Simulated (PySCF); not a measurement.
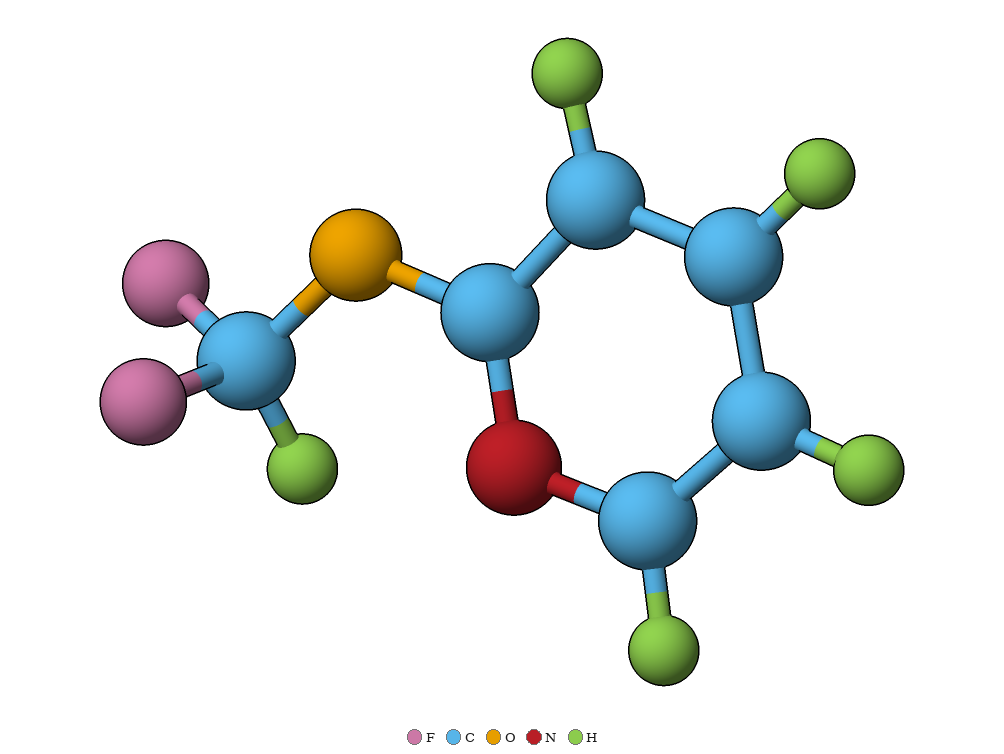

(Drawn from a calculation with PySCF.)

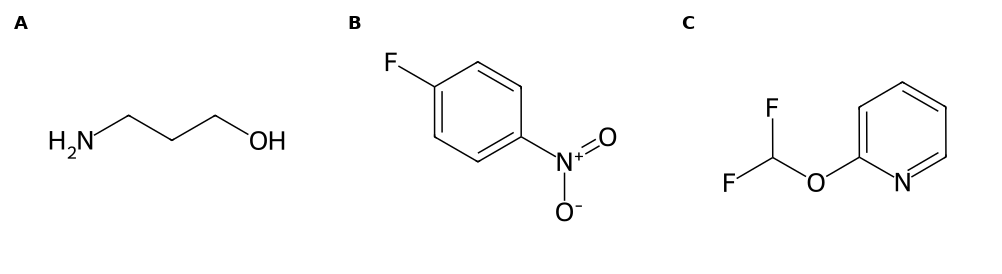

Question: The first picture shows one of the molecules drawn in the second. Which?

Answer: C, `FC(F)Oc1ccccn1`.

Cost: 3 timed runs behind this (inputs of 14 to 15 atoms) took 36 s to 5.6 min of wall time each, on one thread of Arm Neoverse V1 (where recorded). Some hosts were shared, so the times are rough.
